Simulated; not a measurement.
FGe2H5···H2S

| atom | x (Å) | y (Å) | z (Å) |
| --- | --- | --- | --- |
| Ge | 0.3491 | -0.0332 | 0.0760 |
| Ge | 0.2234 | -0.2158 | 2.4975 |
| H | -0.6244 | -1.4265 | 2.9033 |
| H | 1.6291 | -0.3795 | 3.0808 |
| H | -0.4174 | 1.0409 | 3.0974 |
| F | 2.0427 | -0.1935 | -0.3250 |
| H | -0.0583 | 1.3334 | -0.4748 |
| H | -0.3402 | -1.1732 | -0.6746 |
| S | -3.1416 | 0.2400 | 0.6570 |
| H | -3.4102 | -0.9544 | 1.2044 |
| H | -3.2614 | 0.8888 | 1.8247 |

Theory: RKS BHLYP/def2-SVP.

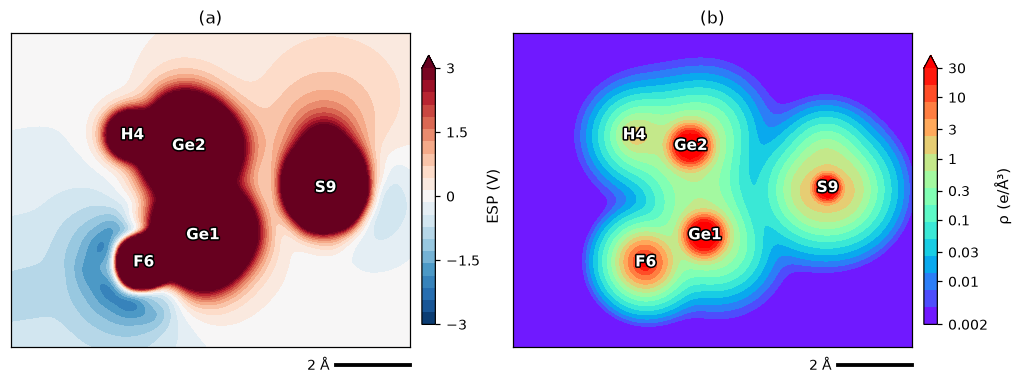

Figure 1. (a) molecular electrostatic potential; (b) total electron density on the plane of atoms Ge2, Ge1 and F6.

Question: Read the bonding off the picture.

Answer:
- The plane passes through Ge, H, F and S nuclei.
- Ge1···S9 (3.55 Å): the density falls to about 0.06 e/Å³ on the way.
- Ge–F (1.75 Å): ρ at the midpoint is about 0.89 e/Å³.
- Ge–Ge (2.43 Å): the density is about 0.59 e/Å³ at the midpoint.
- Ge–H (1.53 Å): the density is about 1.1 e/Å³ at the midpoint.
- Outside the dense part of the complex the potential is most negative (−2.0 V) near F6.

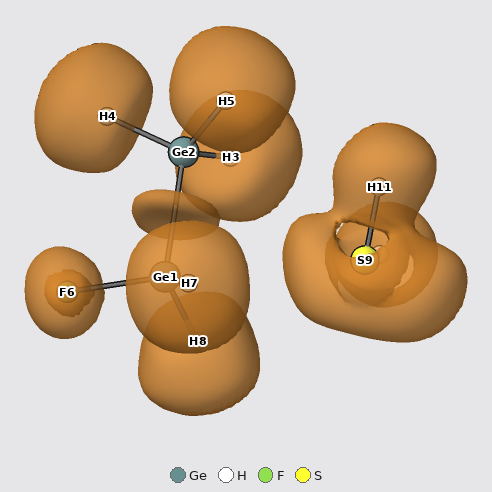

Figure 2. Isosurface of the electron localisation function at 0.75 (orange), seen at a tilt. Only the valence region is drawn (cores and ρ < 0.01 e/Å³ removed).

Question: What do the ELF domains correspond to?

Answer: The surface consists of one region between bonded Ge–Ge atoms (shared pairs), five regions around hydrogen nuclei, one region wrapped around F (its valence shell) and one joined region spread over several atoms (H, S), in which their bonds and any lone pairs are merged. Along the contacts the grid gives the following. Ge1···S9 (3.55 Å): the ELF dips to about 0.05 between them. Ge–F (1.75 Å): the ELF peaks at about 0.80 in the valence shell of F, 0.5 Å from its nucleus, and is about 0.25 at the midpoint.

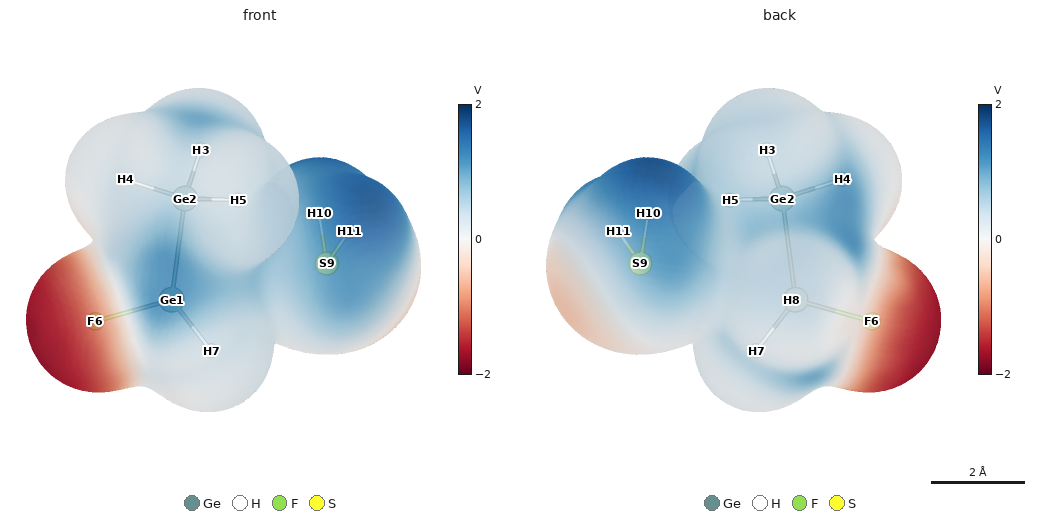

Figure 3. The molecular electrostatic potential painted on the density surface at 0.002 e/bohr³, seen from the front and from behind; red is negative and blue positive.

Question: Describe the electrostatic potential map.

Answer: The most negative region (about −1.7 V) lies over F6, the most positive (about +1.7 V) over H10 and H11.

The BHLYP/def2-SVP relaxation behind this (11 atoms in its input) took 79 s on 4 threads of Intel Xeon Platinum 8259CL (Skylake/Cascade Lake), with a peak memory of 0.41 GiB. Command: `dft run input.yaml --threads 4 --pin off --max-ram 5120MiB --backend cpu --events-out ev --progress --plain --runs-dir out`. The host was shared, so the time is rough. The program was a development build.
